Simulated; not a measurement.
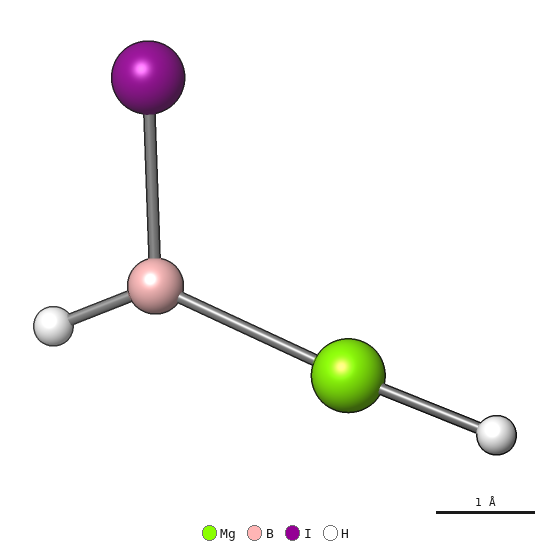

The picture shows a molecular structure as a ball-and-stick model. Every bond is drawn as one stick, whatever its order.

The computed structure is the end point of a PBE0-D4/def2-TZVP optimisation. No frequency run is at hand to confirm it as a minimum.

What does the picture show?

It has 5 atoms: 1 boron, 2 hydrogen, 1 iodine and 1 magnesium (BH2IMg). As SMILES it reads `[MgH][BH]I`. Among its groups: B–H bond. The point group is Cs. All atoms lie on one plane. Coordination: 1 Mg linear; 1 B trigonal planar.

Cost: the calculation behind this (5 atoms in its input) needed 45 s (wall time) on 2 threads (processor not recorded). The program was a development build.
